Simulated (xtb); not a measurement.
# GFN0-xTB run of CH5AlCl2Si (SMILES [SiH3][CH2][Al]([Cl])[Cl])

What is the vertical singlet–triplet gap of CH5AlCl2Si at GFN0-xTB? 

Program for the calculation: xtb 6.7.1.

15 further runs of the same task are left out: 15 set aside as unsound or not needed.

## (1) The structure to begin with

CH5AlCl2Si has 10 atoms, charge 0, and is taken as a singlet. As SMILES, `[SiH3][CH2][Al]([Cl])[Cl]`. The shape comes from GFN2-xTB, which is rough for such elements, and wasn't checked as a minimum.

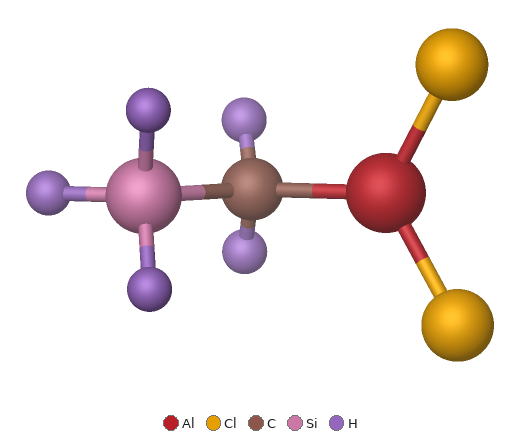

The structure, seen from a chosen angle (aluminium red, chlorine amber, carbon brown, silicon pink, hydrogen purple).

## (2) Energy and gradient at GFN0-xTB

Input file in.coord:

```
$coord angs
     0.8459900     1.3991800    -0.6980700  Al
     2.8784300     1.4366400    -0.6093400  Cl
    -0.1557600     3.1692800    -0.6643900  Cl
    -0.1422500    -0.3233200    -0.7456100  C
    -0.6131000    -0.9675800     0.9879300  Si
    -1.0626300    -0.2109500    -1.3266100  H
     0.4594800    -1.0891900    -1.2433300  H
     0.5984600    -1.1791100     1.7858500  H
    -1.4777800     0.0053200     1.6619900  H
    -1.3308500    -2.2402800     0.8515700  H
$end
```

Run with:

```bash
$ xtb in.coord --gfn 0 --grad > run.log 2> xtb.err
```

Output:

```text
* xtb version 6.7.1
[...]
          :  # basis functions                  54          :
[...]
          :  # electrons                        30          :
[...]
 Zeroth order Hamiltonian       ...        0 min,  0.000 sec ( 10.061%)
[...]
         ::                     SUMMARY                     ::
         :::::::::::::::::::::::::::::::::::::::::::::::::::::
         :: total energy             -16.678793727573 Eh    ::
         :: gradient norm              0.026989659450 Eh/a0 ::
         :: HOMO-LUMO gap              4.707749706564 eV    ::
         ::.................................................::
         :: H0 energy                -16.679725636971 Eh    ::
         :: repulsion energy           0.108824098996 Eh    ::
         :: electrostat energy        -0.104777898542 Eh    ::
         :: -> Gsolv                   0.000000000000 Eh    ::
         ::    -> Gsasa                0.000000000000 Eh    ::
         ::    -> Gshift               0.000000000000 Eh    ::
         :: dispersion energy         -0.003114291055 Eh    ::
         :: short-range corr.          0.000000000000 Eh    ::
         :: add. restraining           0.000000000000 Eh    ::
         :: total charge               0.000000000000 e     ::
         :::::::::::::::::::::::::::::::::::::::::::::::::::::
[...]
        15        2.0000           -0.4237288             -11.5302 (HOMO)
        16                         -0.2507222              -6.8225 (LUMO)
[...]
     #   Z          covCN         q      C6AA      α(0)
     1  13 Al       2.464     0.370   140.951    23.393
     2  17 Cl       0.769    -0.239   104.536    15.628
     3  17 Cl       0.769    -0.239   104.550    15.629
     4   6 C        3.559    -0.546    38.683     9.153
     5  14 Si       3.715     0.513   136.855    21.619
     6   1 H        0.924     0.179     1.209     1.719
     7   1 H        0.924     0.180     1.207     1.718
     8   1 H        0.918    -0.069     4.600     3.354
     9   1 H        0.918    -0.069     4.591     3.351
    10   1 H        0.917    -0.080     4.909     3.465
[...]
          | TOTAL ENERGY              -16.678793727573 Eh   |
          | GRADIENT NORM               0.026989659450 Eh/α |
          | HOMO-LUMO GAP               4.707749706564 eV   |
           -------------------------------------------------
[...]
```

Standard error:

```text
normal termination of xtb
```

Wall time 0.034 s (1 thread of Intel Xeon 6975P-C (Granite Rapids), shared host).

## (3) The triplet

Input file input.xyz:

```xyz
10

Al     0.84599000     1.39918000    -0.69807000
Cl     2.87843000     1.43664000    -0.60934000
Cl    -0.15576000     3.16928000    -0.66439000
C     -0.14225000    -0.32332000    -0.74561000
Si    -0.61310000    -0.96758000     0.98793000
H     -1.06263000    -0.21095000    -1.32661000
H      0.45948000    -1.08919000    -1.24333000
H      0.59846000    -1.17911000     1.78585000
H     -1.47778000     0.00532000     1.66199000
H     -1.33085000    -2.24028000     0.85157000
```

Run with:

```bash
$ xtb input.xyz -u 2 --gfn 0 --grad --parallel 1 > run.log
```

Output:

```text
* xtb version 6.7.1
[...]
          :  # basis functions                  54          :
[...]
          :  # electrons                        30          :
[...]
 Zeroth order Hamiltonian       ...        0 min,  0.000 sec (  9.578%)
[...]
         ::                     SUMMARY                     ::
         :::::::::::::::::::::::::::::::::::::::::::::::::::::
         :: total energy             -16.505787126806 Eh    ::
         :: gradient norm              0.073820158946 Eh/a0 ::
         :: HOMO-LUMO gap              0.628584967622 eV    ::
         ::.................................................::
         :: H0 energy                -16.506719036204 Eh    ::
         :: repulsion energy           0.108824098996 Eh    ::
         :: electrostat energy        -0.104777898542 Eh    ::
         :: -> Gsolv                   0.000000000000 Eh    ::
         ::    -> Gsasa                0.000000000000 Eh    ::
         ::    -> Gshift               0.000000000000 Eh    ::
         :: dispersion energy         -0.003114291055 Eh    ::
         :: short-range corr.          0.000000000000 Eh    ::
         :: add. restraining           0.000000000000 Eh    ::
         :: total charge               0.000000000000 e     ::
         :::::::::::::::::::::::::::::::::::::::::::::::::::::
[...]
        16        1.0000           -0.2507222              -6.8225 (HOMO)
        17        0.0000           -0.2276221              -6.1939 (LUMO)
[...]
     #   Z          covCN         q      C6AA      α(0)
     1  13 Al       2.464     0.370   140.951    23.393
     2  17 Cl       0.769    -0.239   104.536    15.628
     3  17 Cl       0.769    -0.239   104.550    15.629
     4   6 C        3.559    -0.546    38.683     9.153
     5  14 Si       3.715     0.513   136.855    21.619
     6   1 H        0.924     0.179     1.209     1.719
     7   1 H        0.924     0.180     1.207     1.718
     8   1 H        0.918    -0.069     4.600     3.354
     9   1 H        0.918    -0.069     4.591     3.351
    10   1 H        0.917    -0.080     4.909     3.465
[...]
          | TOTAL ENERGY              -16.505787126806 Eh   |
          | GRADIENT NORM               0.073820158946 Eh/α |
          | HOMO-LUMO GAP               0.628584967622 eV   |
           -------------------------------------------------
[...]
```

Standard error:

```text
normal termination of xtb
```

Wall time 0.034 s (1 thread of Intel Xeon 6975P-C (Granite Rapids), shared host).

## (4) Summary of results

At GFN0-xTB:

| quantity | value |
| --- | --- |
| singlet: total energy | -16.67879 Eh |
| singlet: dipole moment | 1.17 D |
| singlet: HOMO energy | -11.53 eV |
| singlet: LUMO energy | -6.82 eV |
| singlet: HOMO–LUMO gap | 4.71 eV |
| singlet: dispersion energy | -8.18 kJ/mol |
| singlet: largest force on an atom | 0.640 eV/Å |
| singlet: mean polarisability (D4 model) | 99.0 bohr³ |
| triplet: total energy | -16.50579 Eh |
| triplet: dipole moment | 5.59 D |
| triplet: HOMO energy (partly filled) | -6.82 eV |
| triplet: LUMO energy | -6.19 eV |
| triplet: dispersion energy | -8.18 kJ/mol |
| triplet: largest force on an atom | 2.240 eV/Å |
| triplet: mean polarisability (D4 model) | 99.0 bohr³ |
| vertical energy of the triplet above the singlet | 4.708 eV |

The method runs without spin polarisation, so open shells lack the exchange term that lowers high spin: such gaps come out too high and can have the wrong sign. The largest force (singlet) is 0.64 eV/Å: the shape isn't a stationary point for this species at this level. At this shape the triplet lies 4.71 eV (454 kJ/mol) above the singlet.
